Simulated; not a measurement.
# 3-layer 1T-NiS2 (AA) in a perpendicular field

What dipole does a perpendicular field induce in the 3-layer 1T-NiS2 (AA)? A positive field points along +c.

Main program and level: unnamed code; plane-wave DFT, PBE-D3(BJ), built-in PAW (set soft_1); PAW set soft_1.

## Step 1: Set-up

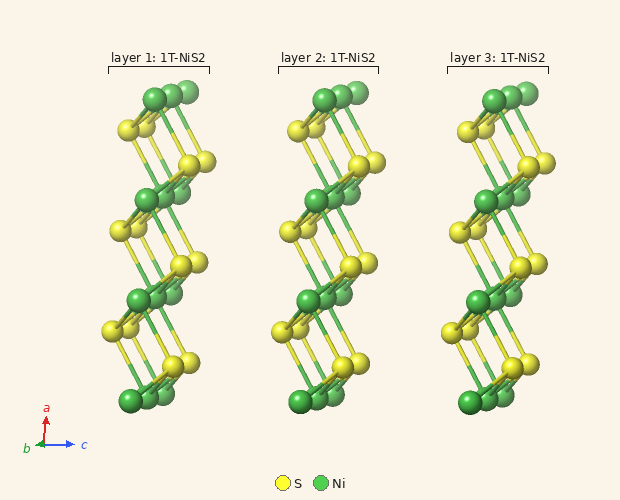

Start, viewed from the side, with the c axis across the page; sulfur yellow, nickel green. 3×2×1 cells are drawn. Some periodic images of atoms are drawn too.

The cell holds 9 atoms: 6 S and 3 Ni. Cell: a = 3.350 Å, b = 3.350 Å, c = 55.212 Å, α = 90.0°, β = 90.0°, γ = 120.0°. Regions: layer 1: 1T-NiS2, 3 atoms (2 S and 1 Ni); layer 2: 1T-NiS2, 3 atoms (2 S and 1 Ni); layer 3: 1T-NiS2, 3 atoms (2 S and 1 Ni). Vacuum lies along c.

## Step 2: Relaxing the slab

The starting cell is a guess, so the in-plane lattice and the atoms are relaxed first, with the slab cut off from its images along the normal.

Input file input.yaml:

```yaml
crystal:
  lattice:
    - [3.35, 0.0, 0.0]
    - [-1.675, 2.9011851027, 0.0]
    - [0.0, 0.0, 55.2122382174]
  atoms:
    - { symbol: S, position: [0.6666666667, 0.3333333333, 0.3903120159] }
    - { symbol: Ni, position: [0.0, 0.0, 0.4087627508] }
    - { symbol: S, position: [0.3333333333, 0.6666666667, 0.4272134857] }
    - { symbol: S, position: [0.6666666667, 0.3333333333, 0.4815492651] }
    - { symbol: Ni, position: [0.0, 0.0, 0.5] }
    - { symbol: S, position: [0.3333333333, 0.6666666667, 0.5184507349] }
    - { symbol: S, position: [0.6666666667, 0.3333333333, 0.5727865143] }
    - { symbol: Ni, position: [0.0, 0.0, 0.5912372492] }
    - { symbol: S, position: [0.3333333333, 0.6666666667, 0.6096879841] }
  periodic: [true, true, false]
kpoints:
  mp_grid: { grid: [12, 12, 1] }
hamiltonian:
  xc: pbe
  dispersion: d3bj
  pseudopotentials: { kind: paw, paw: { folder: soft_1 } }
scf:
  occupations: { method: fermi_dirac, width: 0.05 }
  convergence: { dr2_threshold: 1.0e-09 }
relax:
  f_tol: 0.004
  max_steps: 90
  cell: {}
output:
  write_potential: true
  write_density: true
  volumetric_format: npy
```

On the command line:

```
dft run input.yaml --threads 4 --pin off --max-ram 8192MiB --backend cpu --events-out ev --progress --plain --runs-dir out
```

Numbers of over 12 decimals in the logs are rounded to 6 here.

Output:

```text
Warning: relax.cell: scf.convergence.dr2_threshold = 1e-9 eV is looser than the 1.84067494448e-10 eV advised for a relaxation that steers and ends on the stress (1e-10 eV for each atom of the cell: 9, times the square of relax.cell.stress_2d_tol = 0.05 N/m over 22.1 Å (the atoms' height at the walk's start and 5 Å past either face), 2.261e-2 GPa, over a crystal's default 0.05). What an SCF threshold leaves in a stress goes as its square root, and in the free energy as the threshold itself, and one threshold admits the most on a small cell: [figures from the program's tests cut] Set scf.convergence.dr2_threshold to 1.84067494448e-10 eV or tighter. [rest of the remark cut]
Engine: dft, x86_64-unknown-linux-gnu
Pseudopotentials: kind: paw
Pseudopotential: S, paw, valence charge 6, recommended cutoff 420 eV (normal), soft_1/S.paw
Pseudopotential: Ni, paw, valence charge 18, recommended cutoff 420 eV (normal), soft_1/Ni.paw
Functional definition: PBE
  parameter kappa = 0.804
  parameter beta = 0.066725
  exchange = pbe_x(kappa = kappa, mu = beta*pi^2/3)
  correlation = pbe_c(beta = beta)
Crystal: 9 atoms, lattice volume = 536.606 Å³
Basis set: ecut = 420 eV, 10637 PW (Γ), exchange–correlation on 48×48×750 points (8 copies of the dense FFT grid, shifted against one another)
Bands: 54, of which v1, the nominal top of the filled ones, is band 45 counted from 1 (44 counted from 0)
Symmetry: 12 space group operations
Space group: P-3m1 (ITA 164), of the structure as read, at distance tolerance 8.1e-5 Å
k-points: 19 of 144
Non-local potential: S, projectors of the file, l = 0: 2, l = 1: 2, l = 2: 1
Non-local potential: Ni, projectors of the file, l = 0: 3, l = 1: 2, l = 2: 3, l = 3: 1
PAW form: soft (Blöchl's): semilocal exchange-correlation on the pseudo side does not see the compensation charge
PAW one-centre angular grid: S, 110 points (default); XC on 64 Gauss nodes
PAW one-centre angular grid: Ni, 590 points (default); XC on 64 Gauss nodes
Initial density: superposition of atomic densities (neutral atoms: chi_scale 0, normalization atom)
Initial wavefunctions: pseudopotential atomic-orbital guess
Functional: x = pbe(κ = 0.804, μ = 0.219515), c = pbe(β = 0.066725)
SCF iter   1: F=—  HF=-22937.089868 eV  |F-HF|=—  |Δ(HF+E_count)|=         —  Δρ=3.90e-2  dr2=9.42e0  ethr=3.10e-3  ⟨swp⟩=23.1  Hψ=8921  notcnv=0
preconditioner: auto → LDOS  [metal: Δε(μ)=0.039 eV  Ē_g=8.399 eV  σ=0.050 eV  W_gap=0.19  n_scr=34 (ndim 8)  ℏωp=13.0 eV  f_vac=0.715  D(μ)=4.31/eV (n_scr^D=20)  β→1.0]
SCF iter   2: F=—  HF=-22935.772866 eV  |F-HF|=—  |Δ(HF+E_count)|=    1.32e0  Δρ=2.60e-2  dr2=3.22e0  ethr=3.10e-3  ⟨swp⟩=5.2  Hψ=2437  notcnv=0
SCF iter   3: F=—  HF=-22935.745152 eV  |F-HF|=—  |Δ(HF+E_count)|=   2.77e-2  Δρ=1.93e-2  dr2=1.63e0  ethr=3.10e-3  ⟨swp⟩=4.6  Hψ=2256  notcnv=0  defer=3
SCF iter   4: F=—  HF=-22935.615092 eV  |F-HF|=—  |Δ(HF+E_count)|=   1.30e-1  Δρ=8.38e-3  dr2=3.48e-1  ethr=1.81e-3  ⟨swp⟩=2.2  Hψ=1249  notcnv=0  defer=3
SCF iter   5: F=—  HF=-22935.592374 eV  |F-HF|=—  |Δ(HF+E_count)|=   2.27e-2  Δρ=6.40e-4  dr2=5.19e-3  ethr=3.86e-4  ⟨swp⟩=3.5  Hψ=1753  notcnv=0  defer=2
SCF iter   6: F=—  HF=-22935.594355 eV  |F-HF|=—  |Δ(HF+E_count)|=   1.98e-3  Δρ=1.83e-3  dr2=1.11e-2  ethr=5.76e-6  ⟨swp⟩=3.4  Hψ=2683  notcnv=0  defer=1
SCF iter   7: F=—  HF=-22935.593253 eV  |F-HF|=—  |Δ(HF+E_count)|=   1.10e-3  Δρ=5.10e-4  dr2=1.09e-3  ethr=5.76e-6  ⟨swp⟩=2.6  Hψ=1708  notcnv=0  defer=1
SCF iter   8: F=—  HF=-22935.593107 eV  |F-HF|=—  |Δ(HF+E_count)|=   1.46e-4  Δρ=6.04e-5  dr2=2.44e-5  ethr=1.21e-6  ⟨swp⟩=3.2  Hψ=2174  notcnv=0  defer=1
SCF iter   9: F=—  HF=-22935.593020 eV  |F-HF|=—  |Δ(HF+E_count)|=   8.74e-5  Δρ=1.70e-5  dr2=4.69e-6  ethr=2.71e-8  ⟨swp⟩=3.2  Hψ=2272  notcnv=0  defer=1
SCF iter  10: F=—  HF=-22935.592843 eV  |F-HF|=—  |Δ(HF+E_count)|=   1.77e-4  Δρ=1.28e-5  dr2=7.15e-7  ethr=5.22e-9  ⟨swp⟩=2.6  Hψ=1825  notcnv=0  defer=1
SCF iter  11: F=—  HF=-22935.592843 eV  |F-HF|=—  |Δ(HF+E_count)|=   1.67e-7  Δρ=1.11e-5  dr2=4.36e-7  ethr=7.94e-10  ⟨swp⟩=2.9  Hψ=2357  notcnv=0  defer=1
SCF iter  12: F=—  HF=-22935.592843 eV  |F-HF|=—  |Δ(HF+E_count)|=   5.22e-8  Δρ=1.49e-6  dr2=2.78e-8  ethr=4.85e-10  ⟨swp⟩=3.1  Hψ=2132  notcnv=0  defer=1
SCF iter  13: F=—  HF=-22935.592843 eV  |F-HF|=—  |Δ(HF+E_count)|=   6.67e-9  Δρ=8.85e-7  dr2=7.26e-9  ethr=3.09e-11  ⟨swp⟩=2.2  Hψ=1433  notcnv=0  defer=1
SCF iter  14: F=-22935.592843 eV  HF=-22935.592843 eV  |F-HF|=4.59e-9  |Δ(HF+E_count)|=   2.10e-9  Δρ=1.22e-7  dr2=2.02e-10  ethr=1.11e-12  ⟨swp⟩=10.7  Hψ=9132  notcnv=0
SCF 1 converged in 14 iterations: F = -22935.592843 eV  dr2 = 2.02e-10
  greatest PAW one-centre occupation: 1.000 electrons in one spin orbital (limit 2), on the Ni atom at site 4 (counted from 0), in its partial waves of l = 1
relax step   1: F+E_penalty+E_count = -22935.59284299 eV  Δ(F+E_penalty+E_count) = +0.000e0 eV  max|allowed force component| = 1.951e0 eV/Å  Δτ_max = 0.0000 Å  P = +13.472 N/m  Ω = 536.606 Å³  fix = [c, alpha, beta]  reactions: c +0.000 N/m  (14 SCF iters, accepted)
Crystal: 9 atoms, lattice volume = 524.762 Å³
Basis set: ecut = 420 eV, 10409 PW (Γ), exchange–correlation on 48×48×750 points (8 copies of the dense FFT grid, shifted against one another)
Initial density: handed on by an earlier stage of this run
Initial wavefunctions: those handed on with the density
iter 1 solved again at ethr=1.23e-4 eV; its pass at ethr=3.10e-3 eV (dr2=1.10e-1 eV) is discarded
SCF iter   1: F=—  HF=-22936.380947 eV  |F-HF|=—  |Δ(HF+E_count)|=         —  Δρ=8.65e-3  dr2=1.15e-1  ethr=1.23e-4  ⟨swp⟩=3.6  Hψ=7767  notcnv=0
preconditioner: auto → LDOS  [metal: Δε(μ)=0.013 eV  Ē_g=7.868 eV  σ=0.050 eV  W_gap=0.07  n_scr=34 (ndim 8)  ℏωp=13.2 eV  f_vac=0.716  D(μ)=3.07/eV (n_scr^D=18)  β→1.0]
SCF iter   2: F=—  HF=-22936.388457 eV  |F-HF|=—  |Δ(HF+E_count)|=   7.51e-3  Δρ=3.08e-3  dr2=4.67e-2  ethr=1.23e-4  ⟨swp⟩=4.2  Hψ=2110  notcnv=0
SCF iter   3: F=—  HF=-22936.384020 eV  |F-HF|=—  |Δ(HF+E_count)|=   4.44e-3  Δρ=2.12e-3  dr2=2.10e-2  ethr=5.19e-5  ⟨swp⟩=3.8  Hψ=2579  notcnv=0  defer=4
SCF iter   4: F=—  HF=-22936.382051 eV  |F-HF|=—  |Δ(HF+E_count)|=   1.97e-3  Δρ=6.45e-4  dr2=2.66e-3  ethr=2.34e-5  ⟨swp⟩=2.7  Hψ=1605  notcnv=0  defer=3
SCF iter   5: F=—  HF=-22936.381725 eV  |F-HF|=—  |Δ(HF+E_count)|=   3.26e-4  Δρ=1.04e-4  dr2=3.70e-5  ethr=2.95e-6  ⟨swp⟩=2.4  Hψ=1790  notcnv=0  defer=3
SCF iter   6: F=—  HF=-22936.381747 eV  |F-HF|=—  |Δ(HF+E_count)|=   2.22e-5  Δρ=4.01e-5  dr2=5.59e-6  ethr=4.11e-8  ⟨swp⟩=3.5  Hψ=2570  notcnv=0  defer=3
[...]
relax step   5: F+E_penalty+E_count = -22936.57292095 eV  Δ(F+E_penalty+E_count) = -6.071e-3 eV  max|allowed force component| = 1.401e-1 eV/Å  Δτ_max = 0.1924 Å  P = -0.021 N/m  Ω = 536.120 Å³  energy of the carried Pulay correction = +3.780e-5 eV  fix = [c, alpha, beta]  reactions: c -0.000 N/m  (12 SCF iters, accepted)
[...]
relax step   6: F+E_penalty+E_count = -22936.57971800 eV  Δ(F+E_penalty+E_count) = -6.797e-3 eV  max|allowed force component| = 3.347e-2 eV/Å  Δτ_max = 0.0598 Å  P = -0.049 N/m  Ω = 537.164 Å³  energy of the carried Pulay correction = -4.330e-5 eV  fix = [c, alpha, beta]  reactions: c -0.000 N/m  (11 SCF iters, accepted)
[...]
relax step   7: F+E_penalty+E_count = -22936.57985480 eV  Δ(F+E_penalty+E_count) = -1.368e-4 eV  max|allowed force component| = 3.956e-2 eV/Å  Δτ_max = 0.0142 Å  P = -0.047 N/m  Ω = 536.188 Å³  energy of the carried Pulay correction = +3.251e-5 eV  fix = [c, alpha, beta]  reactions: c -0.000 N/m  (10 SCF iters, accepted)
[...]
relax step   8: F+E_penalty+E_count = -22936.57999674 eV  Δ(F+E_penalty+E_count) = -1.419e-4 eV  max|allowed force component| = 1.370e-3 eV/Å  Δτ_max = 0.0040 Å  P = -0.003 N/m  Ω = 536.487 Å³  energy of the carried Pulay correction = +9.239e-6 eV  fix = [c, alpha, beta]  reactions: c -0.000 N/m  (9 SCF iters, accepted)
Initial wavefunctions: pseudopotential atomic-orbital guess (no wavefunctions were taken with the density)
iter 1 solved again at ethr=4.50e-7 eV; its pass at ethr=3.10e-3 eV (dr2=4.05e-4 eV) is discarded
SCF iter   1: F=—  HF=-22936.580178 eV  |F-HF|=—  |Δ(HF+E_count)|=         —  Δρ=2.85e-6  dr2=4.08e-8  ethr=4.50e-7  ⟨swp⟩=5.7  Hψ=13252  notcnv=0
eigensolver tolerance schedule: the retry pair's looser diagonalisation over-reported the residual by 9932.48 of it (diagonalisation noise at an unbounded share of the residual, at the tolerance the schedule requests for it); recorded, not acted on — ethr = c·dr2/N_el stays at c = 1.0e-1
preconditioner: auto → LDOS  [metal: Δε(μ)=0.025 eV  Ē_g=7.812 eV  σ=0.050 eV  W_gap=0.13  n_scr=34 (ndim 8)  ℏωp=13.0 eV  f_vac=0.733  D(μ)=5.23/eV (n_scr^D=22)  β→1.0]
SCF iter   2: F=—  HF=-22936.579988 eV  |F-HF|=—  |Δ(HF+E_count)|=   1.91e-4  Δρ=6.46e-6  dr2=1.79e-7  ethr=4.53e-11  ⟨swp⟩=6.3  Hψ=4652  notcnv=0
SCF iter   3: F=—  HF=-22936.579987 eV  |F-HF|=—  |Δ(HF+E_count)|=   4.23e-8  Δρ=1.52e-6  dr2=1.69e-8  ethr=4.53e-11  ⟨swp⟩=2.4  Hψ=1928  notcnv=0
SCF iter   4: F=—  HF=-22936.579987 eV  |F-HF|=—  |Δ(HF+E_count)|=   8.23e-9  Δρ=1.46e-6  dr2=9.99e-9  ethr=1.87e-11  ⟨swp⟩=2.0  Hψ=1580  notcnv=0
SCF iter   5: F=—  HF=-22936.579987 eV  |F-HF|=—  |Δ(HF+E_count)|=   2.24e-9  Δρ=1.29e-6  dr2=6.61e-9  ethr=1.11e-11  ⟨swp⟩=1.2  Hψ=1156  notcnv=0
SCF iter   6: F=—  HF=-22936.579987 eV  |F-HF|=—  |Δ(HF+E_count)|=   3.18e-9  Δρ=7.34e-7  dr2=1.80e-9  ethr=7.35e-12  ⟨swp⟩=2.2  Hψ=1584  notcnv=0
SCF iter   7: F=—  HF=-22936.579987 eV  |F-HF|=—  |Δ(HF+E_count)|=   1.47e-9  Δρ=6.94e-7  dr2=2.70e-9  ethr=1.11e-12  ⟨swp⟩=17.6  Hψ=8758  notcnv=0
SCF iter   8: F=-22936.579987 eV  HF=-22936.579987 eV  |F-HF|=1.23e-9  |Δ(HF+E_count)|=  4.69e-10  Δρ=3.91e-7  dr2=8.50e-10  ethr=1.11e-12  ⟨swp⟩=8.7  Hψ=7885  notcnv=0
SCF 9 converged in 8 iterations: F = -22936.579987 eV  dr2 = 8.50e-10
relax step   9: F+E_penalty+E_count = -22936.57998748 eV  Δ(F+E_penalty+E_count) = +9.260e-6 eV  max|allowed force component| = 1.372e-3 eV/Å  Δτ_max = 0.0000 Å  P = -0.007 N/m  Ω = 536.487 Å³  fix = [c, alpha, beta]  reactions: c -0.000 N/m  stress off target by 7.38e-3 N/m on what of the cell is left free  SCF on the basis re-selected at this cell (its energy is not comparable with the rows above)  (8 SCF iters)
basis re-selected at this cell: Δ(F+E_penalty+E_count) = +9.260e-6 eV, ΔP = -0.004 N/m vs the last step (what re-selecting the basis moved, of the pressure what is left beyond the Pulay correction that the steps carried, after the strain that the cell walked since its last selection, with what the two solves' SCF thresholds leave and, on support functions, any second-order correction that the steps lacked; it is no m [...]
WARN: The output density's exchange-correlation potential varies sharply where the density is thin. Do not read a vacuum level from v_tot or v_xc, or from such a field of the output density. On a cell that repeats whose density bears no net charge and no dipole along the vacuum's axis use v_es (v_loc + v_h of the components); under efield.dipole_correction with no amplitude use v_es + v_field, which holds any externa [...]
SCF converged after 8 iterations
Free energy (F): -22936.579987 eV
Harris-Foulkes:  -22936.579987 eV  (|F-HF|=1.23e-9)
Internal energy: -22936.538651 eV  (E = F + TS)
E sigma→0 (E₀):  -22936.559319 eV
Entropy (-TS):   -0.041336 eV (-4.593 meV/atom)
Fermi energy:    -5.523265 eV
--- Per-component energies (eV) ---
  E_band       = -2630.203459
  E_kinetic    = 1650.212944
  E_local      = -728105.638387  (includes V_loc(G=0)·N_el)
  E_nonlocal   = -153.202911
  E_hartree    = 363371.327016
  E_xc         = -872.214739
  E_vxc        = -933.822080  (∫ρ·V_xc dr)
  E_paw        = -8607.969321  (= ΣΔE_a)
  E_vpaw       = -1830.406072  (= ΣTr[D̂ρ^β])
  E_aug_tail   = 0.002707  (compensation charges beyond the density's cutoff)
  E_ewald      = 349784.035731
  E_disp       = -3.091692  (pairwise vdW)
  E_smearing   = -0.041336  (= −TS)
  E_closure    = 0.000000  (closes the sum)
  Σ components = -22936.579987   (vs F -22936.579987, Δ=0.00e0)
--- Forces (eV/Å), atoms counted from 1 ---
  atom   1  S      0.00000000    -0.00000000    -0.00020288
  atom   2  Ni    -0.00000000    -0.00000000     0.00126401
  atom   3  S      0.00000000     0.00000000    -0.00137215
  atom   4  S     -0.00000000    -0.00000000     0.00043354
  atom   5  Ni     0.00000000     0.00000000     0.00000000
  atom   6  S     -0.00000000     0.00000000    -0.00043354
  atom   7  S     -0.00000000    -0.00000000     0.00137215
  atom   8  Ni     0.00000000     0.00000000    -0.00126401
  atom   9  S      0.00000000     0.00000000     0.00020288
  max |Σ_I F_I| component: 3.01e-17 eV/Å
--- 2D stress c σ (N/m, compression-positive) ---
       -0.007379      -0.000000       0.000000
        0.000000      -0.007379       0.000000
        0.000000       0.000000      -0.000000
  P = ½ c Tr σ = -0.0074 N/m
--- Band table (eV; the first three rows and the last of 19) ---
  k-point 0: bands = [... 41 lower, -5.9336, -5.9336, -5.5516, -4.5265, -4.4722, -4.4722, -4.0798, -4.0798, ... 5 higher]
  k-point 1: bands = [... 41 lower, -6.1807, -5.9817, -5.3043, -4.9937, -4.5559, -4.4271, -4.2779, -4.1788, ... 5 higher]
  k-point 2: bands = [... 41 lower, -6.4164, -6.1822, -6.0627, -5.4319, -4.8954, -4.7085, -4.6764, -4.2104, ... 5 higher]
  k-point 18: bands = [... 41 lower, -7.3350, -7.3350, -7.1417, -7.1417, -5.5956, -5.5956, -4.8053, -4.8053, ... 5 higher]
  the weakly bound empty levels are not read free of the cell's end (no_gap_told)
--- Relaxed structure (8 steps of the walk, 8 accepted, 1 SCFs on fresh bases) ---
  F+E_penalty+E_count = -22936.57998748 eV   max|allowed force component| = 1.372e-3 eV/Å   (the final SCF, on the basis selected at the relaxed cell)
  cell:  # Å, volume = 536.4872 Å³
    - [3.349629, 0, 0]
    - [-1.674814, 2.900864, 0]
    - [0, 0, 55.2122382174]
  atoms:
    - { symbol: S, position: [0.666667, 0.333333, 0.397700] }
    - { symbol: Ni, position: [6.284386467538301e-18, 0, 0.419066] }
    - { symbol: S, position: [0.333333, 0.666667, 0.439759] }
    - { symbol: S, position: [0.666667, 0.333333, 0.479007] }
    - { symbol: Ni, position: [0, 0, 0.5] }
    - { symbol: S, position: [0.333333, 0.666667, 0.520993] }
    - { symbol: S, position: [0.666667, 0.333333, 0.560241] }
    - { symbol: Ni, position: [-6.284386467538197e-18, 0, 0.580934] }
    - { symbol: S, position: [0.333333, 0.666667, 0.602300] }
```

It took 1.7 min on 4 threads of Intel Xeon Platinum 8488C (Sapphire Rapids), shared host; peak memory 1.3 GiB.

This run has no spin polarisation, although Ni can carry a moment.

Step by step:

```csv
step,energy less that of the first step (eV),largest force component (eV/Å),volume (Å³)
1,0.0000,1.9506,536.61
2,-0.7887,0.5874,524.76
3,-0.9198,0.1209,528.45
4,-0.9740,0.0589,533.06
5,-0.9801,0.1401,536.12
6,-0.9869,0.0335,537.16
7,-0.9870,0.0396,536.19
8,-0.9872,0.0014,536.49
9*,-0.9871,0.0014,536.49
```

Relaxation steps marked * repeat the geometry before them on a plane-wave basis chosen anew for their cell, so energy and pressure can jump there.

The run keeps the 12 symmetry operations that it works with, so distortions that break them were not tested.

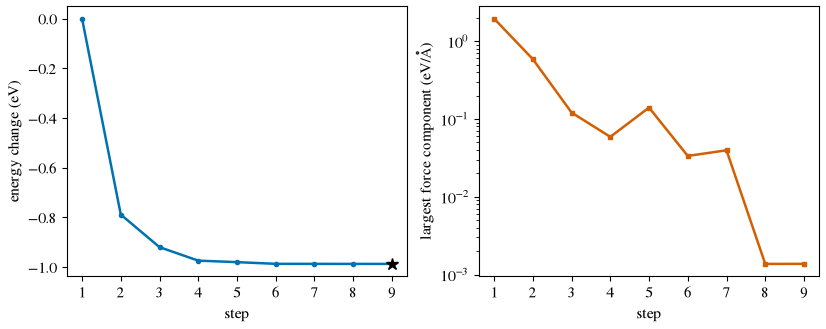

Energy and largest force along the relaxation. Stars mark steps on a basis chosen anew.

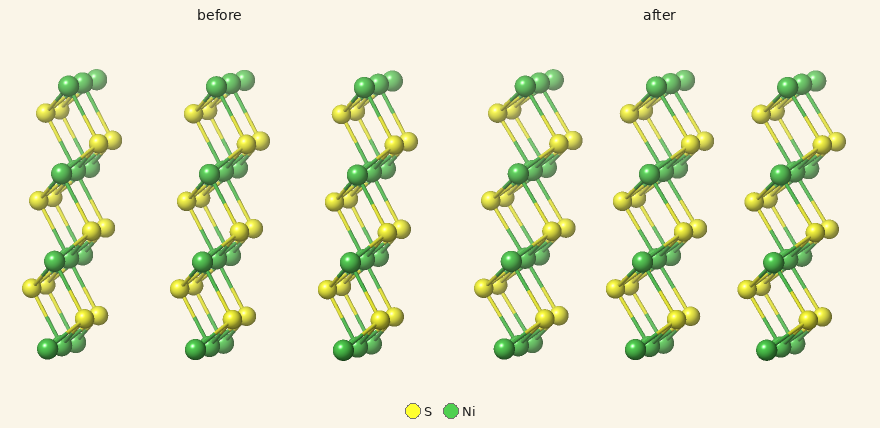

Before and after, at one scale.

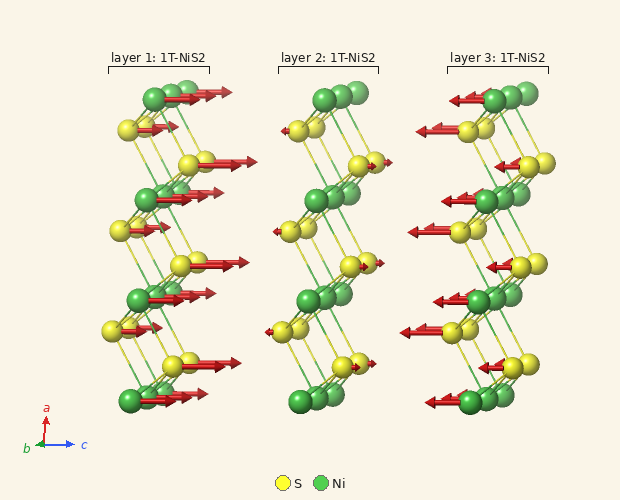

Displacements in the relaxation, exaggerated, measured against the changing cell; the longest in the cell stands for 0.69 Å. 3×2×1 cells are drawn. Some periodic images of atoms are drawn too.

```csv
cell as run,before,after,change
a (Å),3.350,3.350,-0.0 %
b (Å),3.350,3.350,-0.0 %
```

The atoms that moved most (Å, along periodic axes as changes of fractional coordinates times the final cell, across vacuum about the mean position):

```csv
atom,dx,dy,dz,length
S3,0.000,0.000,0.693,0.693
S7,0.000,0.000,-0.693,0.693
Ni2,0.000,0.000,0.569,0.569
Ni8,0.000,0.000,-0.569,0.569
S1,0.000,0.000,0.408,0.408
S9,0.000,0.000,-0.408,0.408
S6,0.000,0.000,0.140,0.140
S4,0.000,0.000,-0.140,0.140
```

This step gave:

```
energy at zero smearing : -22936.5593 eV
```

The lattice constant a goes from 3.350 to 3.350 Å.

(Continued in part 2 of 2.)

[Logs are printed without paths, hosts, clocks, repeated set-up lines and the standing remarks that a program may print on its own settings, such as how far it seeks lower states.]

[Hosts, paths, dates, database ids (printed as entryN), source tags and the programs' standing remarks are cut or masked in the printed files.]

[Maps of the electrostatic potential energy from the program leave out the sawtooth potential of an applied field or a dipole correction, so their vacuum need not be flat; planar profiles and work functions include it.]
